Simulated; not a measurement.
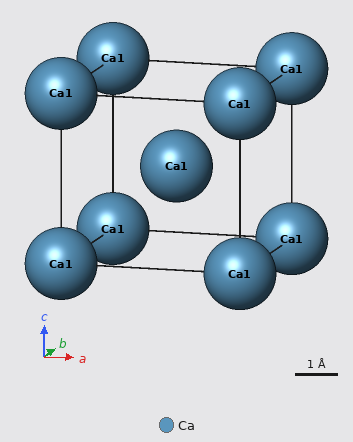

**Figure 1.** The input geometry (spheres-only view of the cell 2 times as large as that of the calculation, set on its symmetry axes, seen slightly off an axis; atoms are numbered from 1 in the order of the input). An atom can appear more than once, as a periodic image.

# Single-point calculation of Ca

- system: Ca (1 atom in the cell)
- method: DFT, PBE, plane waves, PAW, no spin polarisation

The structure was made by a generator, so it may or may not be a known phase. Figures and captions count atoms from 1; the log counts them from 0 in places.

### Log
```
Engine: dft, x86_64-unknown-linux-gnu
Pseudopotentials: kind: paw
Pseudopotential: Ca, paw, valence charge 10, recommended cutoff 420 eV (normal), Ca.paw
Functional definition: PBE
  parameter kappa = 0.804
  parameter beta = 0.06672455060314922
  exchange = pbe_x(kappa = kappa, mu = beta*pi^2/3)
  correlation = pbe_c(beta = beta)
Crystal: 1 atoms, lattice volume = 42.085 Å³
Basis set: ecut = 420 eV, 831 PW (Γ), exchange–correlation on 54×54×54 points (8 copies of the dense FFT grid, shifted against one another)
Bands: 9, of which v1, the nominal top of the filled ones, is band 5 counted from 1 (4 counted from 0)
Symmetry: 16 space group operations
Space group: I4/mmm (ITA 139), of the structure as read, at distance tolerance 3.5e-5 Å
k-points: 480 of 5832
Non-local potential: Ca, projectors of the file, l = 0: 3, l = 1: 2, l = 2: 2
PAW form: soft (Blöchl's): semilocal exchange-correlation on the pseudo side does not see the compensation charge
PAW one-centre angular grid: Ca, 110 points (default); XC on 64 Gauss nodes
Initial density: superposition of atomic densities (neutral atoms: chi_scale 0, normalization atom), corrected by the library's trained network
Initial wavefunctions: pseudopotential atomic-orbital guess
Functional: x = pbe(κ = 0.804, μ = 0.2195149727645171), c = pbe(β = 0.06672455060314922)
SCF iter   1: F=—  HF=-1816.847487 eV  |F-HF|=—  |Δ(HF+E_count)|=         —  Δρ=1.34e-3  dr2=1.11e-3  ethr=1.77e-3  ⟨swp⟩=10.6  Hψ=27322  notcnv=4
preconditioner: auto → Kerker (q_TF=auto, 2.147 Å⁻¹)  [metal: Δε(μ)=0.006 eV  Ē_g=3.557 eV  σ=0.100 eV  W_gap=0.04  n_scr=12 (ndim 8)  ℏωp=8.1 eV  f_vac=0.000  D(μ)=1.47/eV (n_scr^D=12)]
iter 2 solved again at ethr=5.15e-7 eV; its pass at ethr=1.11e-5 eV (dr2=5.15e-5 eV) is discarded
SCF iter   2: F=—  HF=-1816.847704 eV  |F-HF|=—  |Δ(HF+E_count)|=   2.17e-4  Δρ=3.52e-4  dr2=5.73e-5  ethr=5.15e-7  ⟨swp⟩=3.5  Hψ=17689  notcnv=0  defer=1
SCF iter   3: F=—  HF=-1816.847676 eV  |F-HF|=—  |Δ(HF+E_count)|=   2.78e-5  Δρ=8.62e-5  dr2=1.98e-6  ethr=5.15e-7  ⟨swp⟩=3.0  Hψ=8867  notcnv=0
SCF iter   4: F=-1816.847675 eV  HF=-1816.847675 eV  |F-HF|=4.19e-9  |Δ(HF+E_count)|=   8.77e-7  Δρ=4.22e-6  dr2=5.77e-9  ethr=1.98e-8  ⟨swp⟩=2.7  Hψ=7268  notcnv=0
the search or the solves at the SCF's close seem to have found levels that the self-consistency loop had missed (the run counts 3). By its estimate they hold under 1e-12 electrons; where the run keeps them, the occupations were computed again with them
SCF 1 converged in 4 iterations: F = -1816.847675 eV  dr2 = 5.77e-9
  Residual-converged pass: ⟨swp⟩=4.2  Hψ=11505  notcnv=0  max |occ|·‖R‖ = 6.7e-6 eV (tolerance 6.7e-6 eV)  dr2=9.12e-9  dr2_onsite=1.73e-9  max |Δocc| = 1.6e-7
  greatest PAW one-centre occupation: 0.996 electrons in one spin orbital (limit 2), on the Ca atom at site 0 (counted from 0), in its partial waves of l = 0
SCF converged after 4 iterations
Stability not checked: this state was not tested for a lower state beside it, because a direct minimisation reached the state, and no test of it is asked (direct_minimisation; see scf.lower_state_search)
Free energy (F): -1816.847675 eV
Harris-Foulkes:  -1816.847675 eV  (|F-HF|=4.19e-9)
Internal energy: -1816.840251 eV  (E = F + TS)
E sigma→0 (E₀):  -1816.843963 eV
Entropy (-TS):   -0.007424 eV (-7.424 meV/atom)
Fermi energy:    5.022077 eV
--- Per-component energies (eV) ---
  E_band       = -174.973425
  E_kinetic    = 275.566432
  E_local      = -847.908516  (includes V_loc(G=0)·N_el)
  E_nonlocal   = 63.663011
  E_hartree    = 283.782418
  E_xc         = -135.901020
  E_vxc        = -169.392561  (∫ρ·V_xc dr)
  E_paw        = -858.243871  (= ΣΔE_a)
  E_vpaw       = -64.468827  (= ΣTr[D̂ρ^β])
  E_aug_tail   = -0.000006  (compensation charges beyond the density's cutoff)
  E_ewald      = -597.798699
  E_smearing   = -0.007424  (= −TS)
  E_closure    = -0.000000  (closes the sum)
  Σ components = -1816.847675   (vs F -1816.847675, Δ=0.00e0)
--- Forces (eV/Å), atoms counted from 1 ---
  atom   1  Ca     0.00000000     0.00000000     0.00000000
  max |Σ_I F_I| component: 1.26e-29 eV/Å
--- Stress (GPa, compression-positive) ---
       -0.001890       0.000000       0.000000
        0.000000      -0.001890      -0.000000
        0.000000      -0.000000       0.001672
  P = ⅓ Tr σ = -0.0007 GPa (-0.007 kbar)
--- Band table (eV; the first three rows and the last of 480) ---
  k-point 0: bands = ["-37.0547", "-17.9785", "-17.9645", "-17.9645", "0.9409", "7.0985", "7.4331", "7.4331", "8.1293"]
  k-point 1: bands = ["-37.0543", "-17.9798", "-17.9689", "-17.9644", "0.9943", "7.0833", "7.4044", "7.4738", "8.0862"]
  k-point 2: bands = ["-37.0530", "-17.9834", "-17.9814", "-17.9640", "1.1528", "7.0185", "7.3236", "7.5943", "7.9911"]
  k-point 479: bands = ["-37.0287", "-18.0718", "-18.0718", "-18.0663", "4.9874", "5.1199", "8.5628", "8.5628", "9.1417"]
```

This output came from the following input.

### Input file
```yaml
crystal:
  lattice:
    - [-2.2437794292, 2.2437794292, 2.0898313254]
    - [2.2437794292, -2.2437794292, 2.0898313254]
    - [2.2437794292, 2.2437794292, -2.0898313254]
  atoms:
    - { symbol: Ca, position: [0.0, 0.0, 0.0] }
basis:
  ecutwfc: 420
kpoints:
  mp_grid: { grid: [18, 18, 18] }
hamiltonian:
  xc: pbe
scf:
  occupations: { method: gaussian, width: 0.1 }
  algorithm: direct_min
output:
  forces: true
  eigenvalues: true
  stress: true
```

Launched with:
```bash
dft run input.yaml --threads 1 --pin off --max-ram 2560MiB --backend cpu --events-out ev --progress --plain --runs-dir out
```

### Key numbers

| quantity | value |
| --- | --- |
| outcome | converged |
| space group (tolerance 0.01 Å) | I4/mmm (139) |
| electrons treated | 10 |
| free energy | −1816.8477 eV |
| Fermi energy | 5.022 eV |
| gap on the k-point mesh | none (metallic) |
| pressure | 0.00 GPa |
| largest force (length of the vector) | under 0.001 eV/Å |
| hardware | 1 thread of Intel Xeon @ 2.50GHz (Skylake/Cascade Lake), 189 GiB of memory available, shared host |
| wall time | 36 s |
| peak memory | 0.61 GiB |

### Notes

Settings chosen away from the usual ones: scf.algorithm set to direct_min.
